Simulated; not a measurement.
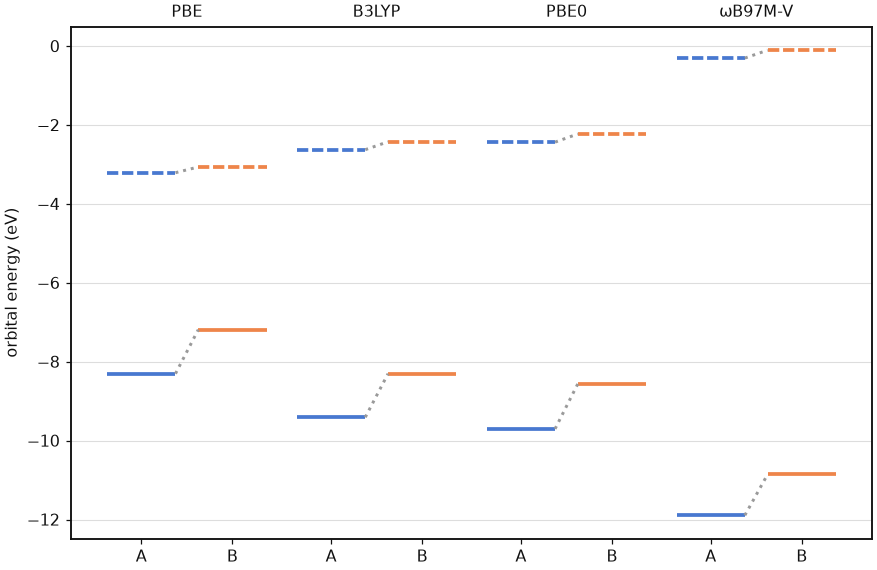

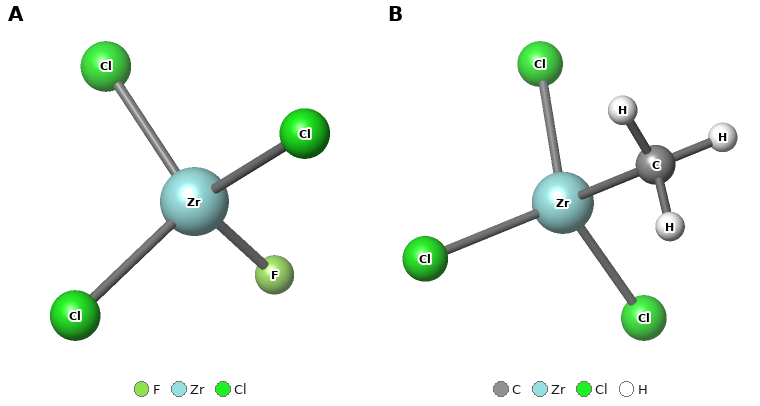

One change: A, ZrCl₃F (SMILES [F][Zr]([Cl])([Cl])[Cl]), becomes B, CH₃Cl₃Zr (SMILES [CH3][Zr]([Cl])([Cl])[Cl]). F on Zr is replaced by CH₃. HOMO (solid) and LUMO (dashed) computed in def2-TZVPP at PBE0-D4/def2-TZVP geometries, both minima by their frequencies, gas phase.

### What does the change do to HOMO and LUMO?

PBE: the HOMO rises by 1.11 eV, the LUMO rises by 0.15 eV, and the separation goes from 5.09 to 4.12 eV. B3LYP: the HOMO rises by 1.11 eV, the LUMO rises by 0.20 eV, and the separation goes from 6.78 to 5.88 eV. PBE0: the HOMO rises by 1.14 eV, the LUMO rises by 0.21 eV, and the separation goes from 7.27 to 6.33 eV. ωB97M-V: the HOMO rises by 1.04 eV, the LUMO rises by 0.20 eV, and the separation goes from 11.59 to 10.75 eV.

### Do the functionals agree on the effect?

They agree on the direction for both levels; the HOMO shift lies between 1.04 and 1.14 eV and the LUMO shift between 0.15 and 0.21 eV, while the separations themselves differ by up to 6.6 eV between functionals.

Known limits of this run: core potentials past krypton.
